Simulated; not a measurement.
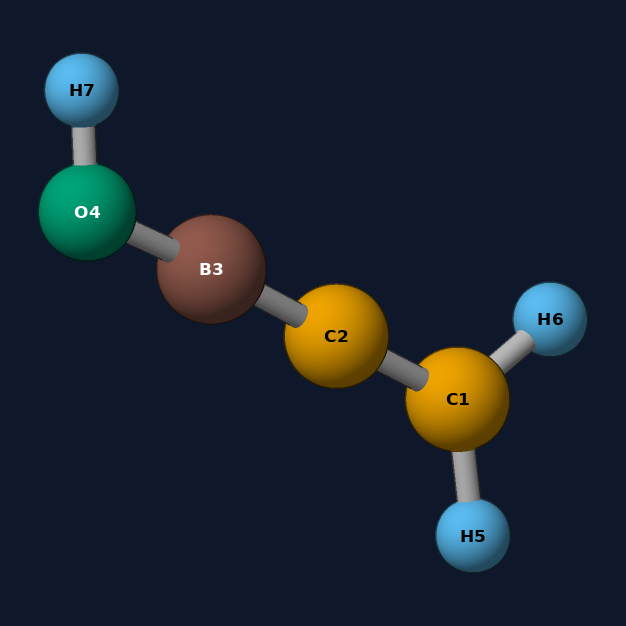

The questions are on Mulliken charges. The geometry was computed by an optimisation with PBE0-D4/def2-TZVP. No frequency run is at hand to confirm it as a minimum. Method: RKS PBE0-D4/def2-TZVP.

Give the Mulliken charges atom by atom.

```csv
atom,value (e)
C1,−0.18
C2,0.03
B3,−0.12
O4,−0.36
H5,0.14
H6,0.13
H7,0.36
```

Mulliken values depend strongly on the basis set and can even reverse the polarity of a bond.

The PBE0-D4/def2-TZVP run behind this (7 atoms in its input) took 17 s of wall time on 2 threads of Arm Neoverse V2. The host was shared with other jobs. The program was a development build.
